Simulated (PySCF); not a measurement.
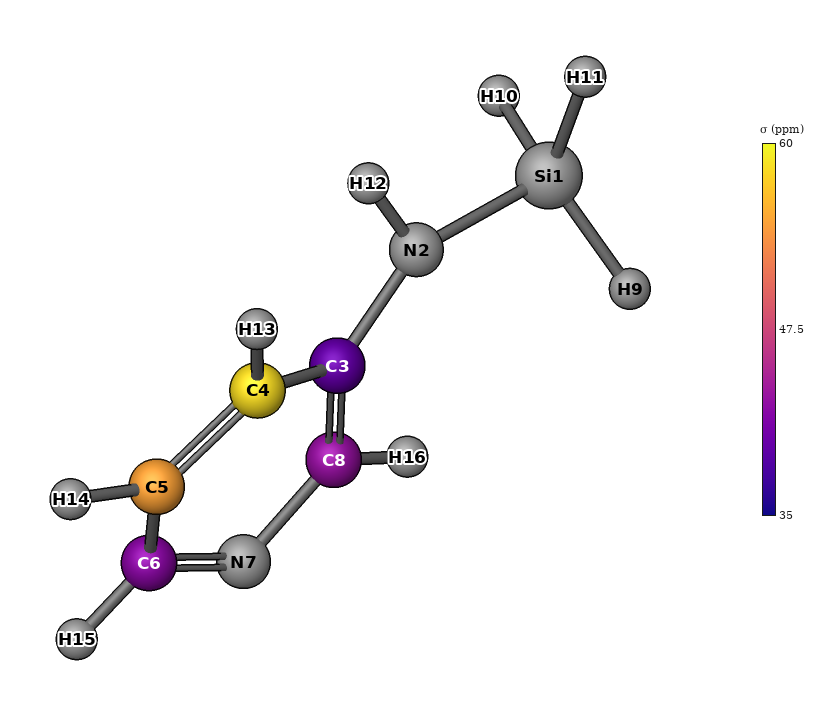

Atoms are coloured by their isotropic NMR shieldings (C only, the others grey). Geometry: a frame of a GFN2-xTB molecular-dynamics simulation, not a minimum. Properties computed with GIAO PBE0/pcSseg-1 NMR shielding, non-relativistic, gas phase (PySCF 2.14.0).

Q: Which C atom is the most shielded (lowest chemical shift)?

A: C4 (58.4 ppm).

Q: Which C atom is the least shielded (highest chemical shift)?

A: C3 (39.7 ppm).

Q: How wide is the range of C shifts?

A: 18.7 ppm.

Give the isotropic NMR shieldings of the C atoms atom by atom.

| atom | σ (ppm) |
| --- | --- |
| C3 | 39.7 |
| C4 | 58.4 |
| C5 | 54.7 |
| C6 | 42.1 |
| C8 | 42.9 |

Cost: the PBE0/pcSseg-1 NMR shielding run behind this (16 atoms in its input) took 59 s on one thread (processor not recorded).
